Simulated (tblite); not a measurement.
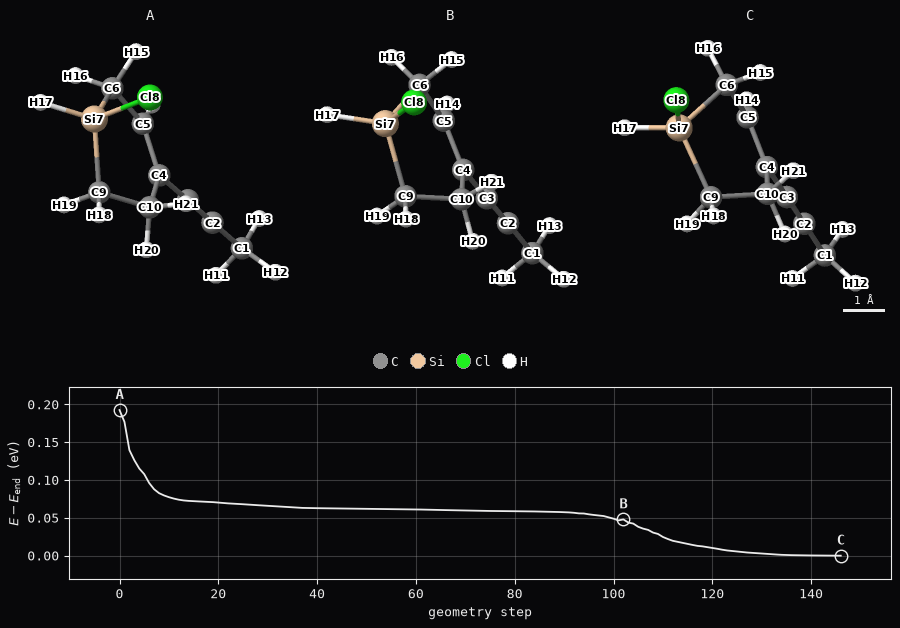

Frames of a relaxation of C8H11ClSi, marked on the history of the run. Style: ball-and-stick. Shown from a free direction.

These are results of GFN2-xTB geometry optimisation, gas phase (tblite), not measurements. 

### What happens along the run?

Over 146 geometry steps the energy falls by 0.193 eV. Cl8 moves most after the best rigid fit: 1.84 Å. By element the largest moves are Cl 1.84 Å, H 1.57 Å, C 0.57 Å, Si 0.56 Å. Among the contacts that change: Si7–C9 1.861 → 1.905 Å, C6–Si7 1.879 → 1.909 Å, C4–C5 1.367 → 1.337 Å, Si7–Cl8 2.058 → 2.029 Å. Among the angles between lasting bonds that change: C5–C6–Si7 116.1° → 109.2°, C4–C5–C6 127.5° → 122.3°, C4–C10–C9 116.3° → 111.2°. Among other motions, torsion angles change about C6–Si7 by about 60°, C5–C6 by about 50°, Si7–C9 by about 35°. Cost: 4.2 s on 1 thread of Intel(R) Xeon(R) Processor @ 2.70GHz, with other jobs on the host. From step 0 to 102: Cl8 moves most (0.94 Å), energy −0.145 eV. From step 102 to 146: Cl8 moves most (0.93 Å), energy −0.048 eV.

| step | E − E(0), eV |
| --- | --- |
| 0 | 0.0000 |
| 1 | -0.0156 |
| 2 | -0.0530 |
| 3 | -0.0664 |
| 4 | -0.0774 |
| 5 | -0.0848 |
| 6 | -0.0965 |
| 7 | -0.1048 |
| 8 | -0.1099 |
| 9 | -0.1129 |
| 10 | -0.1153 |
| 17 | -0.1212 |
| 24 | -0.1242 |
| 31 | -0.1271 |
| 39 | -0.1297 |
| 46 | -0.1303 |
| 53 | -0.1309 |
| 60 | -0.1315 |
| 67 | -0.1325 |
| 74 | -0.1334 |
| 82 | -0.1339 |
| 89 | -0.1349 |
| 96 | -0.1388 |
| 103 | -0.1489 |
| 110 | -0.1679 |
| 117 | -0.1797 |
| 125 | -0.1873 |
| 132 | -0.1907 |
| 139 | -0.1923 |
| 146 | -0.1926 |
